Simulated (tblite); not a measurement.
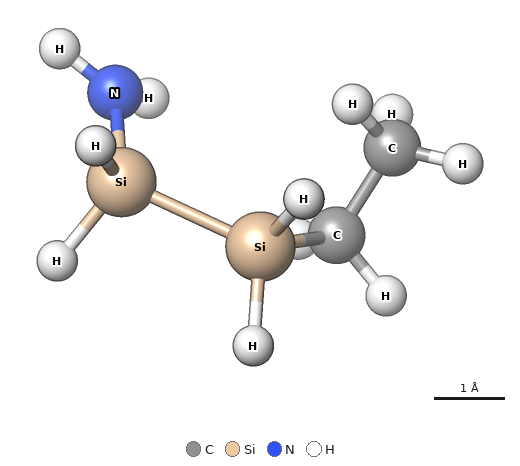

Fig. 1: The starting structure (ball-and-stick view, seen at a tilt). Bond lengths as drawn: C–C 1.51 Å, C–H 1.10 to 1.13 Å, C–Si 1.85 Å, H–N 1.02 Å, H–Si 1.46 to 1.49 Å, N–Si 1.73 Å and Si–Si 2.22 Å.

## C₂H₁₁NSi₂: geometry relaxation (part 1 of 4)

System: C₂H₁₁NSi₂, SMILES CC[SiH2][SiH2]N.
Method: GFN2-xTB geometry optimisation, gas phase (tblite 0.8.0).

It belongs to a series of runs on one base structure; here: constitutional isomer.

**The input**
```
{"job": {"kind": "relax", "xc": "GFN2-xTB", "basis": "xTB"}, "charge": 0, "multiplicity": 1}
C     -2.076000     0.492900     0.242800
C     -1.249800    -0.399300     1.130800
Si     0.007600    -1.253100     0.073800
Si     1.943500    -0.172700    -0.105600
N      1.864900     1.539700     0.136300
H     -1.448400     0.672600    -0.657900
H     -3.037800     0.009400    -0.006200
H     -2.204000     1.452900     0.820200
H     -0.806300     0.135800     2.003700
H     -1.929400    -1.194800     1.554200
H      0.195400    -2.621500     0.593900
H     -0.514100    -1.373800    -1.310200
H      2.438100    -0.429400    -1.460400
H      2.875000    -0.891500     0.809800
H      1.290200     1.923100     0.888900
H      2.643500     2.118600    -0.190500
```

The first line tells a small driver script what to run in tblite; the rest is the geometry in Å.

Machine: 1 CPU thread, shared host.

Run as:
```bash
OMP_NUM_THREADS=1 python <driver script> task.json out
```

**Log**
```
step      E/eV     max force
  0    -442.00410    2.221
  1    -442.17375    0.825
  2    -442.24989    0.703
  3    -442.30545    0.567
  4    -442.34753    0.451
  5    -442.37233    0.413
  6    -442.39508    0.405
  7    -442.41645    0.358
  8    -442.43527    0.326
  9    -442.44943    0.274
 10    -442.46080    0.235
 11    -442.47001    0.275
 12    -442.47805    0.281
 13    -442.48443    0.174
 14    -442.48827    0.154
 15    -442.49103    0.129
 16    -442.49440    0.178
 17    -442.49841    0.166
 18    -442.50254    0.185
 19    -442.50625    0.163
 20    -442.50967    0.128
 21    -442.51350    0.161
 22    -442.51850    0.195
 23    -442.52408    0.186
 24    -442.52910    0.173
 25    -442.53365    0.161
 26    -442.53794    0.229
 27    -442.54177    0.229
 28    -442.54496    0.133
 29    -442.54731    0.132
 30    -442.54943    0.129
 31    -442.55226    0.222
 32    -442.55609    0.249
 33    -442.55975    0.176
 34    -442.56103    0.179
 35    -442.56458    0.114
 36    -442.56659    0.107
 37    -442.56957    0.144
 38    -442.57221    0.190
 39    -442.57540    0.169
 40    -442.57800    0.152
 41    -442.58106    0.136
 42    -442.58324    0.127
 43    -442.58517    0.133
 44    -442.58679    0.107
 45    -442.58835    0.118
 46    -442.58957    0.092
 47    -442.59064    0.098
 48    -442.59160    0.066
 49    -442.59280    0.069
 50    -442.59342    0.080
 51    -442.59432    0.086
 52    -442.59494    0.061
 53    -442.59552    0.058
 54    -442.59589    0.047
 55    -442.59613    0.039
 56    -442.59632    0.042
 57    -442.59658    0.048
 58    -442.59692    0.059
 59    -442.59729    0.062
 60    -442.59761    0.045
 61    -442.59794    0.055
 62    -442.59836    0.070
 63    -442.59884    0.061
 64    -442.59928    0.050
 65    -442.59966    0.044
 66    -442.60016    0.076
 67    -442.60101    0.121
 68    -442.60218    0.144
 69    -442.60330    0.116
 70    -442.60404    0.072
 71    -442.60444    0.095
 72    -442.60506    0.091
 73    -442.60625    0.090
 74    -442.60761    0.074
 75    -442.60866    0.060
 76    -442.60915    0.067
 77    -442.60965    0.064
 78    -442.61027    0.063
 79    -442.61107    0.074
 80    -442.61167    0.054
 81    -442.61226    0.047
 82    -442.61268    0.051
 83    -442.61319    0.042
 84    -442.61352    0.039
 85    -442.61371    0.027
 86    -442.61380    0.021
 87    -442.61388    0.021
 88    -442.61399    0.021
 89    -442.61411    0.027
 90    -442.61422    0.031
 91    -442.61433    0.032
 92    -442.61447    0.028
 93    -442.61464    0.026
 94    -442.61481    0.022
 95    -442.61494    0.020
 96    -442.61500    0.019
 97    -442.61505    0.018
 98    -442.61512    0.017
 99    -442.61522    0.022
100    -442.61532    0.022
101    -442.61541    0.022
102    -442.61549    0.023
103    -442.61558    0.022
104    -442.61569    0.024
105    -442.61578    0.021
106    -442.61585    0.022
107    -442.61591    0.018
108    -442.61598    0.018
109    -442.61610    0.026
110    -442.61627    0.030
111    -442.61640    0.027
112    -442.61649    0.020
113    -442.61657    0.025
114    -442.61667    0.026
115    -442.61683    0.028
116    -442.61701    0.034
117    -442.61716    0.027
118    -442.61727    0.026
119    -442.61734    0.029
120    -442.61740    0.024
121    -442.61749    0.020
122    -442.61760    0.022
123    -442.61770    0.028
124    -442.61780    0.025
125    -442.61787    0.024
126    -442.61793    0.019
127    -442.61802    0.022
128    -442.61814    0.027
129    -442.61826    0.031
130    -442.61841    0.034
131    -442.61860    0.045
132    -442.61890    0.066
133    -442.61927    0.069
134    -442.61965    0.057
135    -442.61990    0.047
136    -442.62006    0.037
137    -442.62021    0.038
138    -442.62047    0.050
139    -442.62089    0.049
140    -442.62141    0.042
141    -442.62161    0.040
142    -442.62183    0.036
143    -442.62200    0.034
144    -442.62219    0.033
145    -442.62243    0.044
146    -442.62280    0.051
147    -442.62322    0.039
148    -442.62356    0.048
149    -442.62378    0.034
150    -442.62410    0.044
151    -442.62437    0.039
152    -442.62454    0.027
153    -442.62465    0.021
154    -442.62473    0.023
155    -442.62481    0.024
156    -442.62489    0.022
157    -442.62496    0.018
158    -442.62503    0.020
159    -442.62512    0.028
160    -442.62524    0.036
161    -442.62538    0.034
162    -442.62549    0.032
163    -442.62563    0.030
164    -442.62582    0.032
165    -442.62607    0.033
166    -442.62632    0.069
167    -442.62656    0.055
168    -442.62683    0.052
169    -442.62723    0.067
170    -442.62759    0.049
171    -442.62790    0.035
172    -442.62820    0.040
173    -442.62843    0.047
174    -442.62881    0.052
175    -442.62903    0.084
176    -442.62928    0.064
177    -442.62963    0.041
178    -442.62987    0.021
179    -442.63005    0.037
180    -442.63013    0.028
181    -442.63019    0.019
182    -442.63024    0.021
183    -442.63027    0.019
184    -442.63031    0.014
185    -442.63036    0.012
186    -442.63038    0.011
187    -442.63042    0.014
188    -442.63046    0.016
189    -442.63049    0.012
190    -442.63051    0.011
191    -442.63053    0.012
192    -442.63055    0.014
193    -442.63057    0.011
194    -442.63058    0.009
```

**Trajectory as extended XYZ (Å, eV, eV/Å), 51 of the 195 frames kept, from step=0 to step=194**
```
16
Properties=species:S:1:pos:R:3:forces:R:3 step=0 energy=-442.00410
C    -2.0760    0.4929    0.2428    0.2510   1.2800   0.2810
C    -1.2498   -0.3993    1.1308   -0.9690  -1.1830   1.6110
Si    0.0076   -1.2531    0.0738    0.0510  -1.1710  -0.5470
Si    1.9435   -0.1727   -0.1056    1.0970   0.4000   0.2030
N     1.8649    1.5397    0.1363    0.0690  -0.1610  -0.1820
H    -1.4484    0.6726   -0.6579   -1.0370   0.3850   0.3550
H    -3.0378    0.0094   -0.0062    0.6020   0.6200  -0.0250
H    -2.2040    1.4529    0.8202   -0.4240  -0.7340  -1.0680
H    -0.8063    0.1358    2.0037   -0.3580  -0.3580  -0.6440
H    -1.9294   -1.1948    1.5542    0.6220   0.7980   0.0020
H     0.1954   -2.6215    0.5939   -0.0330   0.0480  -0.1000
H    -0.5141   -1.3738   -1.3102   -0.1410  -0.2210   0.2440
H     2.4381   -0.4294   -1.4604    0.2110   0.2470  -0.0160
H     2.8750   -0.8915    0.8098    0.1020   0.2630  -0.1440
H     1.2902    1.9231    0.8889    0.6590  -0.0050  -0.5430
H     2.6435    2.1186   -0.1905   -0.7010  -0.2060   0.5730
16
Properties=species:S:1:pos:R:3:forces:R:3 step=4 energy=-442.34753
C    -2.0554    0.5115    0.2747   -0.1570   0.1010  -0.1220
C    -1.2731   -0.4465    1.1554    0.0960  -0.0270  -0.1500
Si    0.0170   -1.3029    0.0556    0.0740   0.0760   0.1130
Si    1.9988   -0.1799   -0.0975   -0.2180  -0.2570  -0.1120
N     1.8577    1.5166    0.1106   -0.0470   0.0760  -0.1500
H    -1.5240    0.7216   -0.6432    0.1530   0.2190  -0.1710
H    -2.9946    0.0708   -0.0120   -0.3900  -0.1220  -0.0960
H    -2.2552    1.4530    0.7595   -0.1300   0.2860   0.2260
H    -0.8246    0.1084    1.9750    0.1630  -0.0700   0.0950
H    -1.9364   -1.1795    1.5985   -0.1570  -0.0420   0.1550
H     0.1957   -2.6475    0.5900    0.0190  -0.2570  -0.0070
H    -0.5388   -1.4048   -1.2984   -0.1570  -0.2160   0.0080
H     2.4699   -0.3973   -1.4642    0.2610   0.1850  -0.0450
H     2.9095   -0.8687    0.8094    0.4200   0.0340   0.1610
H     1.3345    1.9292    0.8600   -0.1050  -0.0560   0.1360
H     2.6114    2.1247   -0.1498    0.1750   0.0710  -0.0420
16
Properties=species:S:1:pos:R:3:forces:R:3 step=8 energy=-442.43527
C    -2.0825    0.5373    0.2675   -0.0470   0.0100   0.0550
C    -1.2882   -0.4533    1.1436   -0.1400   0.1780  -0.0070
Si    0.0195   -1.3331    0.0634   -0.1410  -0.0900  -0.0070
Si    2.0125   -0.2076   -0.1036    0.2100   0.1850   0.0710
N     1.8454    1.5132    0.0771    0.0350  -0.0840   0.0620
H    -1.5397    0.7858   -0.6507   -0.0600  -0.0240   0.2300
H    -3.0308    0.0874   -0.0295    0.0950   0.0700  -0.0010
H    -2.3009    1.4853    0.7705    0.0270  -0.2760   0.0630
H    -0.8031    0.0777    1.9693    0.0050   0.0260  -0.1480
H    -1.9610   -1.1687    1.6359    0.0660   0.1990  -0.2490
H     0.1991   -2.7024    0.5830   -0.0110   0.0630  -0.0320
H    -0.5794   -1.4665   -1.2811   -0.0090  -0.1310   0.1230
H     2.5398   -0.3434   -1.4704    0.1060   0.0640   0.1160
H     2.9978   -0.8381    0.8260   -0.0660   0.2030  -0.1820
H     1.3430    1.9088    0.8593   -0.0110  -0.1790  -0.0650
H     2.6209    2.1266   -0.1368   -0.0580  -0.2120  -0.0300
16
Properties=species:S:1:pos:R:3:forces:R:3 step=12 energy=-442.47805
C    -2.1041    0.5493    0.2719    0.0690  -0.0100   0.0280
C    -1.3011   -0.4344    1.1257    0.1670  -0.1330  -0.0310
Si    0.0096   -1.3500    0.0692    0.1620   0.0960  -0.0580
Si    2.0344   -0.2107   -0.1031   -0.2030  -0.1640  -0.1040
N     1.8402    1.4968    0.0678   -0.0530  -0.0370   0.0070
H    -1.5514    0.8216   -0.6221    0.0300   0.0880  -0.0700
H    -3.0440    0.1033   -0.0427    0.0180  -0.0220  -0.0260
H    -2.3273    1.4678    0.8040   -0.0840   0.0560   0.1520
H    -0.7883    0.0759    1.9421   -0.0270   0.1760  -0.0210
H    -1.9750   -1.1342    1.6144   -0.0840  -0.0750  -0.0100
H     0.1982   -2.7221    0.5767   -0.0130   0.0870   0.0650
H    -0.6070   -1.5294   -1.2532   -0.0180  -0.0570  -0.0340
H     2.6026   -0.3013   -1.4525    0.0500  -0.0310  -0.0010
H     3.0434   -0.7847    0.8078    0.0420   0.0080   0.0410
H     1.3378    1.8667    0.8564   -0.0520   0.0230   0.0620
H     2.6245    2.0944   -0.1388   -0.0030  -0.0040   0.0010
16
Properties=species:S:1:pos:R:3:forces:R:3 step=16 energy=-442.49440
C    -2.1013    0.5557    0.2769   -0.0110   0.0220  -0.0180
C    -1.2894   -0.4379    1.1178   -0.0650   0.1070  -0.0260
Si    0.0207   -1.3484    0.0581   -0.1300  -0.0300  -0.0020
Si    2.0259   -0.2259   -0.1163    0.1630   0.0690   0.0190
N     1.8278    1.4819    0.0693   -0.0480  -0.0060  -0.0030
H    -1.5522    0.8524   -0.6154   -0.0080   0.1110   0.0620
H    -3.0372    0.1055   -0.0508    0.0700  -0.0130  -0.0190
H    -2.3471    1.4564    0.8408    0.0050  -0.0750  -0.0150
H    -0.7894    0.1034    1.9251   -0.0100  -0.0510  -0.0020
H    -1.9826   -1.1313    1.5984    0.1320  -0.0070   0.0110
H     0.1970   -2.7091    0.5887    0.0290   0.0100   0.0860
H    -0.6177   -1.5626   -1.2486    0.0010  -0.0210  -0.0600
H     2.6338   -0.2952   -1.4476    0.0110  -0.0530  -0.0610
H     3.0578   -0.7620    0.8029   -0.0610  -0.0300  -0.0020
H     1.3284    1.8517    0.8619   -0.0040  -0.0120  -0.0040
H     2.6178    2.0744   -0.1377   -0.0730  -0.0220   0.0330
16
Properties=species:S:1:pos:R:3:forces:R:3 step=19 energy=-442.50625
C    -2.1004    0.5694    0.2755   -0.0230  -0.0620   0.0480
C    -1.2869   -0.4271    1.1084    0.0890   0.0220  -0.0970
Si    0.0145   -1.3518    0.0434    0.0300   0.0760   0.0400
Si    2.0379   -0.2334   -0.1298   -0.0370  -0.0330   0.0090
N     1.8046    1.4687    0.0688    0.0030   0.0080  -0.0360
H    -1.5507    0.9075   -0.6042   -0.0290   0.0460   0.1540
H    -3.0206    0.1011   -0.0641    0.0000   0.0220  -0.1010
H    -2.3673    1.4382    0.8751   -0.0470   0.0220  -0.0720
H    -0.7913    0.1214    1.9129    0.0560  -0.1110   0.0060
H    -1.9648   -1.1356    1.5909    0.0670   0.0880  -0.0070
H     0.2016   -2.6930    0.6198    0.0120  -0.0030   0.0490
H    -0.6269   -1.5960   -1.2587    0.0120  -0.0060  -0.0060
H     2.6641   -0.3026   -1.4585   -0.0370  -0.0200   0.0330
H     3.0632   -0.7529    0.8049   -0.0520  -0.0460  -0.0130
H     1.3175    1.8385    0.8690   -0.0430  -0.0790   0.0030
H     2.5979    2.0566   -0.1296   -0.0010   0.0760  -0.0120
16
Properties=species:S:1:pos:R:3:forces:R:3 step=23 energy=-442.52408
C    -2.1081    0.5835    0.2850    0.0060   0.1250  -0.0440
C    -1.2629   -0.4076    1.0780   -0.0650  -0.0420   0.1430
Si    0.0189   -1.3495    0.0235    0.0690  -0.1380  -0.0620
Si    2.0450   -0.2487   -0.1491   -0.0360   0.0520   0.0010
N     1.7728    1.4497    0.0577    0.0600   0.0030   0.0060
H    -1.5526    1.0105   -0.5450    0.0890   0.0030  -0.0680
H    -2.9955    0.1003   -0.1175    0.0400   0.0060  -0.0290
H    -2.4216    1.4151    0.9121   -0.1510  -0.0170   0.0640
H    -0.7684    0.1194    1.8940    0.1750   0.0620  -0.0170
H    -1.9211   -1.1176    1.5754   -0.1130  -0.0800   0.0070
H     0.2113   -2.6622    0.6794   -0.0110   0.0780  -0.0530
H    -0.6344   -1.6512   -1.2671    0.0700   0.0220   0.0970
H     2.7005   -0.3184   -1.4629   -0.0540   0.0020   0.0270
H     3.0580   -0.7529    0.8041   -0.0250  -0.0620   0.0030
H     1.2883    1.7876    0.8758   -0.0170  -0.0790  -0.0640
H     2.5623    2.0512   -0.1198   -0.0360   0.0650  -0.0110
16
Properties=species:S:1:pos:R:3:forces:R:3 step=27 energy=-442.54177
C    -2.1070    0.6082    0.2916    0.0560  -0.0490   0.0300
C    -1.2486   -0.3960    1.0701   -0.0220   0.0410  -0.0470
Si    0.0295   -1.3568    0.0072   -0.1170   0.1440   0.1340
Si    2.0451   -0.2548   -0.1625    0.0430  -0.0420   0.0080
N     1.7588    1.4360    0.0478   -0.0010   0.0080  -0.0010
H    -1.5365    1.0954   -0.4983    0.0370  -0.0090   0.0690
H    -2.9556    0.1043   -0.1716    0.1110   0.0150  -0.0030
H    -2.4988    1.3888    0.9466   -0.0010  -0.1030  -0.0110
H    -0.7143    0.1236    1.8723   -0.0490  -0.0020  -0.0730
H    -1.9040   -1.1144    1.5660   -0.0370   0.0770   0.0330
H     0.2195   -2.6251    0.7229    0.0200  -0.1220  -0.0150
H    -0.6235   -1.6887   -1.2628   -0.0070  -0.0290  -0.0540
H     2.7104   -0.3368   -1.4636    0.0000   0.0200  -0.0650
H     3.0372   -0.7746    0.8032    0.0070  -0.0360   0.0090
H     1.2558    1.7303    0.8693   -0.0410   0.0480  -0.0080
H     2.5246    2.0697   -0.1148    0.0020   0.0390  -0.0050
16
Properties=species:S:1:pos:R:3:forces:R:3 step=31 energy=-442.55226
C    -2.0987    0.6201    0.2986   -0.0390   0.0110  -0.0530
C    -1.2462   -0.3848    1.0627    0.0060  -0.0350   0.0680
Si    0.0208   -1.3507    0.0137    0.0980  -0.1740  -0.0970
Si    2.0518   -0.2647   -0.1719   -0.0240   0.0300  -0.0080
N     1.7503    1.4260    0.0421    0.0060  -0.0180   0.0270
H    -1.5175    1.1548   -0.4491    0.0620   0.0530   0.0520
H    -2.9076    0.1084   -0.2143   -0.0120  -0.0580  -0.1040
H    -2.5518    1.3497    0.9695    0.0330  -0.0030   0.0190
H    -0.6893    0.1304    1.8462   -0.0400   0.0740   0.0990
H    -1.9044   -1.0912    1.5697   -0.0350   0.0420   0.0680
H     0.2268   -2.6215    0.7420   -0.0260   0.0290  -0.0710
H    -0.6168   -1.7214   -1.2617    0.0200   0.0250   0.0580
H     2.7198   -0.3407   -1.4757   -0.0270   0.0170   0.0100
H     3.0307   -0.7944    0.8043    0.0070  -0.0060  -0.0280
H     1.2275    1.7025    0.8586   -0.0090   0.0580  -0.0400
H     2.4971    2.0864   -0.1111   -0.0200  -0.0470   0.0000
16
Properties=species:S:1:pos:R:3:forces:R:3 step=35 energy=-442.56458
C    -2.0903    0.6227    0.2970    0.0460  -0.0020   0.0150
C    -1.2403   -0.3813    1.0665    0.0140   0.0220   0.0520
Si    0.0252   -1.3643    0.0146   -0.0190   0.0340   0.0510
Si    2.0517   -0.2726   -0.1812    0.0240   0.0380   0.0470
N     1.7450    1.4149    0.0439   -0.0310   0.0000   0.0010
H    -1.4833    1.2143   -0.3826    0.0290   0.0350  -0.0350
H    -2.8516    0.1026   -0.2788    0.0210   0.0290  -0.0770
H    -2.5902    1.3038    0.9862   -0.0460  -0.0110  -0.0420
H    -0.6846    0.1530    1.8402    0.0130   0.0130   0.0590
H    -1.9176   -1.0522    1.5957    0.0460  -0.0950   0.0210
H     0.2290   -2.6276    0.7393   -0.0090  -0.0790   0.0130
H    -0.6057   -1.7427   -1.2547   -0.0480   0.0160  -0.0320
H     2.7154   -0.3389   -1.4903   -0.0360   0.0200   0.0610
H     3.0248   -0.8208    0.7991   -0.0250   0.0500  -0.0990
H     1.1951    1.7006    0.8379   -0.0360   0.0010  -0.0010
H     2.4699    2.0974   -0.1094    0.0560  -0.0710  -0.0350
```

Cost: the GFN2-xTB geometry optimisation behind this (16 atoms in its input) took 1.3 s on one thread of Arm Neoverse V1, with a peak memory of 0.18 GiB. The machine was shared with other jobs, which can slow a run.
